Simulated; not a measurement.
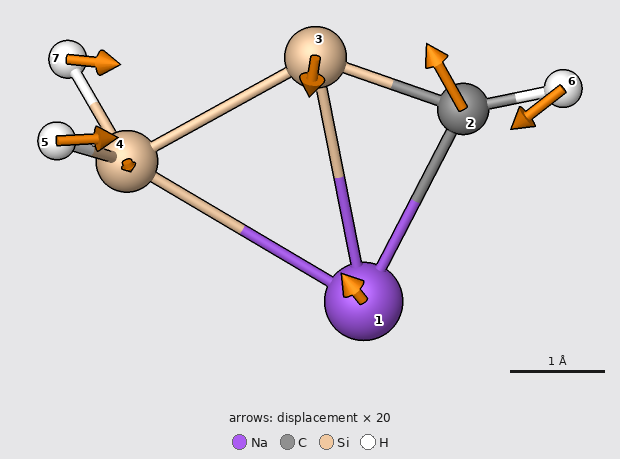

A relaxation of CH3NaSi2. The starting structure is drawn; orange arrows show the displacements, 20 times their true length. The two geometries are superimposed by the best rigid fit.

Style: ball-and-stick. Shown at a tilt.



All numbers below come from RKS PBE0-D4/def2-TZVP. Set-up: force threshold 0.005 eV/Å; at most 200 steps.

What happened in the run?

Answer. After 6 accepted moves (7 points after the start) the energy has fallen by 3.64 kJ/mol. The largest force component goes from 0.9 to 0.0021 eV/Å. The line search rejected the trial step at point 2 of the run, counted from 0. The largest move after the best rigid fit is that of C2, 0.043 Å. By element the largest moves are C 0.043 Å, H 0.037 Å, Si 0.026 Å, Na 0.021 Å. Among the contacts that change: Na1–Si3 2.852 → 2.809 Å, C2–Si3 1.678 → 1.642 Å, Na1–Si4 2.979 → 2.954 Å, C2–H6 1.100 → 1.079 Å. Among the angles between lasting bonds that change: Si3–C2–H6 147.0° → 151.9°, Na1–C2–H6 128.8° → 125.4°, C2–Si3–Si4 128.8° → 131.0°. Cost: 35 s on 2 threads of Arm Neoverse V1, with other jobs on the host.
